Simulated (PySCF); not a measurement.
# Two runs on C$_{2}$H$_{9}$NOSi

System: C$_{2}$H$_{9}$NOSi.
Method of the first run: TDDFT LDA/def2-SVPD, vertical, gas phase, core orbitals frozen in the response (PySCF 2.14.0).

The geometry comes from this level: PBE0-D3(BJ)/def2-SVP. Text and figures count atoms from 1; the logs count them from 0 in places.

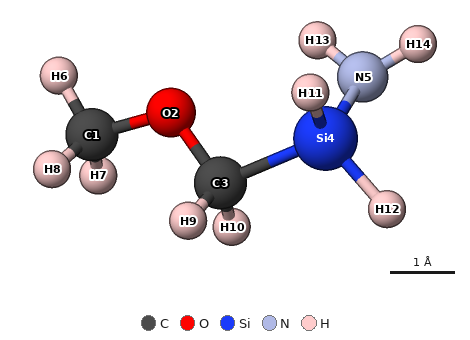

**Figure 1.** The input geometry (ball-and-stick view, seen at a tilt; atoms are numbered from 1 in the order of the input).

### Input, the first run
```
{"job": {"kind": "uv", "xc": "LDA", "basis": "def2-SVPD", "ip": true}, "charge": 0, "multiplicity": 1}
C     -2.227044     0.477035     0.126262
O     -0.859238     0.385990     0.376602
C     -0.248676    -0.738328    -0.206508
Si     1.596025    -0.615993     0.196777
N      2.069466     0.947834    -0.377677
H     -2.603250     1.388588     0.612644
H     -2.444540     0.540263    -0.958765
H     -2.779560    -0.393373     0.532962
H     -0.687167    -1.684658     0.175219
H     -0.392001    -0.743912    -1.307888
H      1.776904    -0.863893     1.667165
H      2.361323    -1.676885    -0.529451
H      1.408904     1.690349    -0.164874
H      3.021061     1.273151    -0.247729
```

The first line tells a small driver script what to run in PySCF; the rest is the geometry in Å.

Command:
```bash
OMP_NUM_THREADS=1 python <driver script> task.json out
```

Hardware: 1 CPU thread, shared host.

### Output (the first run)
```
coarse grid: 11528 points
cycle   1  E = -497.7499393872  dE =  2.576e-01  |g| = 7.302e-01  |ddm| = 4.552e+00
cycle   2  E = -497.2945517700  dE =  4.554e-01  |g| = 1.610e+00  |ddm| = 3.355e+00
cycle   3  E = -497.8667860408  dE = -5.722e-01  |g| = 1.488e-01  |ddm| = 2.417e+00
cycle   4  E = -497.8703869640  dE = -3.601e-03  |g| = 8.354e-02  |ddm| = 2.116e-01
cycle   5  E = -497.8716599140  dE = -1.273e-03  |g| = 2.387e-02  |ddm| = 1.214e-01
cycle   6  E = -497.8717876246  dE = -1.277e-04  |g| = 8.312e-03  |ddm| = 3.938e-02
cycle   7  E = -497.8718046480  dE = -1.702e-05  |g| = 1.299e-03  |ddm| = 1.137e-02
cycle   8  E = -497.8718050407  dE = -3.927e-07  |g| = 4.335e-04  |ddm| = 2.485e-03
final grid: 104896 points
cycle   9  E = -497.9554675998  dE = -3.867e-05  |g| = 4.521e-03  |ddm| = 7.826e-02
cycle  10  E = -497.9554571069  dE =  1.049e-05  |g| = 8.389e-03  |ddm| = 1.499e-02
cycle  11  E = -497.9554718880  dE = -1.478e-05  |g| = 8.890e-04  |ddm| = 1.123e-02
cycle  12  E = -497.9554720724  dE = -1.843e-07  |g| = 2.490e-04  |ddm| = 1.389e-03
cycle  13  E = -497.9554720872  dE = -1.479e-08  |g| = 7.048e-05  |ddm| = 3.339e-04
cycle  14  E = -497.9554720882  dE = -1.086e-09  |g| = 3.254e-05  |ddm| = 1.099e-04
cycle  15  E = -497.9554720884  dE = -2.008e-10  |g| = 6.106e-06  |ddm| = 3.917e-05
converged SCF energy = -497.9554720884

Static polarisability (au): isotropic 72.086, principal 64.392 69.033 82.832

Singlet excitations
state   eV       nm        f      main configurations
  1   5.6679    218.7   0.01597   H->L 0.98
  2   5.7831    214.4   0.00050   H-1->L 0.99
  3   5.9366    208.8   0.01428   H->L+1 0.98
  4   6.1091    203.0   0.02060   H-1->L+1 0.99
  5   6.5349    189.7   0.00920   H->L+2 0.98
  6   6.6945    185.2   0.00535   H-1->L+2 0.96
  7   6.7064    184.9   0.00918   H->L+3 0.96
  8   6.8802    180.2   0.01050   H-2->L 0.86
  9   6.9371    178.7   0.01376   H-1->L+3 0.89
 10   6.9587    178.2   0.00691   H->L+4 0.92

Triplet excitations (Tamm-Dancoff, eV): 5.4028 5.6782 5.8473 6.0090
Vertical ionisation energy (delta-SCF) = 9.2288 eV
```

For the second run the input was changed thus:
```diff
-"xc": "LDA"
+"xc": "HF"
```

What does this change do to the results?

The total energies belong to different methods, so their difference says nothing on which is more stable or more accurate. The HOMO goes from −5.98 to −10.76 eV. The LUMO goes from −0.44 to 2.65 eV. The dipole moment goes from 0.84 to 0.81 D. The lowest excitation goes from 5.67 to 7.64 eV. The strongest computed line goes from 6.11 to 9.65 eV (the strongest in each run, whichever transition that is). The method changes from LDA to HF. Exact exchange removes part of the self-interaction error of semilocal functionals, which pushes filled and empty levels apart. The SCF takes 10 iterations against 15.

### Output (the second run)
```
final grid: 104896 points
cycle   1  E = -498.9089108624  dE =  4.474e-01  |g| = 5.359e-01  |ddm| = 4.122e+00
cycle   2  E = -498.9765135540  dE = -6.760e-02  |g| = 2.575e-01  |ddm| = 9.768e-01
cycle   3  E = -498.9898563780  dE = -1.334e-02  |g| = 6.876e-02  |ddm| = 3.162e-01
cycle   4  E = -498.9911634464  dE = -1.307e-03  |g| = 1.354e-02  |ddm| = 1.493e-01
cycle   5  E = -498.9912257518  dE = -6.231e-05  |g| = 3.254e-03  |ddm| = 3.798e-02
cycle   6  E = -498.9912304206  dE = -4.669e-06  |g| = 8.824e-04  |ddm| = 1.177e-02
cycle   7  E = -498.9912308429  dE = -4.222e-07  |g| = 3.181e-04  |ddm| = 4.485e-03
cycle   8  E = -498.9912308924  dE = -4.953e-08  |g| = 9.032e-05  |ddm| = 1.047e-03
cycle   9  E = -498.9912308980  dE = -5.570e-09  |g| = 1.854e-05  |ddm| = 5.181e-04
cycle  10  E = -498.9912308982  dE = -2.633e-10  |g| = 5.770e-06  |ddm| = 7.304e-05
converged SCF energy = -498.9912308982

Static polarisability (au): isotropic 61.506, principal 55.841 59.236 69.441

Singlet excitations
state   eV       nm        f      main configurations
  1   7.6434    162.2   0.02346   H->L+1 0.33, H->L 0.30, H->L+2 0.17
  2   8.8881    139.5   0.02807   H->L+2 0.24, H->L 0.22, H->L+3 0.10
  3   9.0918    136.4   0.01840   H->L+3 0.38, H->L+2 0.15, H->L+1 0.11
  4   9.1483    135.5   0.05734   H-1->L 0.50, H-1->L+7 0.13, H-1->L+1 0.12
  5   9.4574    131.1   0.05420   H->L+5 0.15, H->L+6 0.14, H-2->L+2 0.14
  6   9.5406    130.0   0.08617   H-2->L+2 0.27, H-2->L+1 0.15, H->L+6 0.09
  7   9.6499    128.5   0.09243   H-2->L 0.41, H-2->L+3 0.14, H->L+6 0.10
  8   9.6900    128.0   0.05846   H->L+9 0.17, H->L+5 0.12, H->L 0.09
  9   9.7754    126.8   0.06037   H-1->L+1 0.28, H-1->L+7 0.17, H-1->L+4 0.10
 10  10.1547    122.1   0.00559   H-1->L+2 0.55, H-1->L+3 0.15

Triplet excitations (Tamm-Dancoff, eV): 7.0668 8.1826 8.5355 8.6222
Vertical ionisation energy (delta-SCF) = 8.4817 eV
```

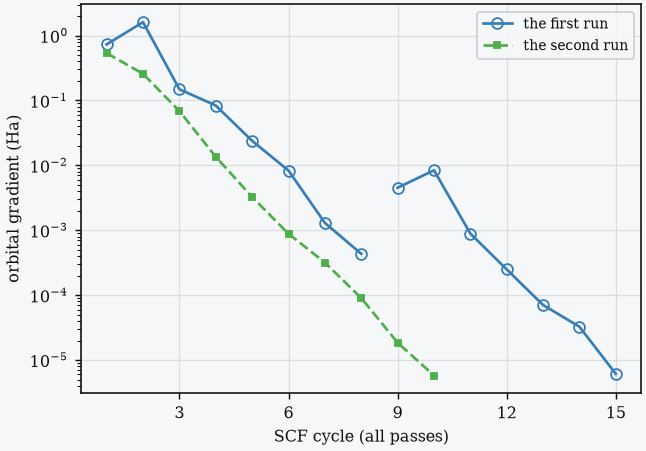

**Figure 2.** Convergence of the two runs: orbital gradient against the SCF cycle. A break in a curve parts two SCF passes (coarse and final grid). The first run takes 15 cycles in all, and the second run takes 10.

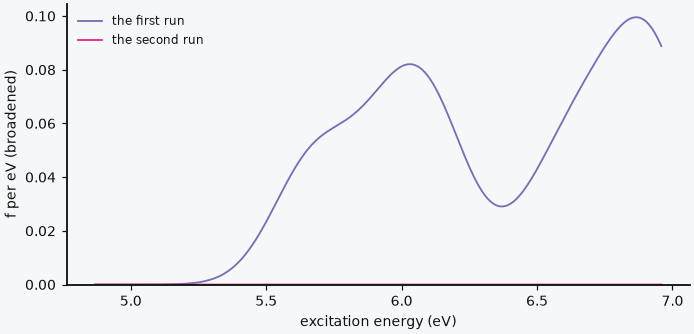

**Figure 3.** Absorption of the two runs from their computed states, each broadened by a Gaussian of 0.35 eV full width; the range ends where the shorter list of states ends.

### The two runs side by side

```csv
quantity,the first run,the second run
outcome,converged,converged
total energy (hartree),−497.955472,−498.991231
HOMO (eV),−5.98,−10.76
LUMO (eV),−0.44,2.65
dipole moment (D),0.84,0.81
lowest excitation (eV),5.67,7.64
SCF iterations,15,10
strongest computed line (eV),6.11,9.65
basis functions,179,179
wall time (shared host),58 s,26 s
```

Hardware used for the timed runs behind this: one thread of Arm Neoverse V2. The machines were shared with other jobs.
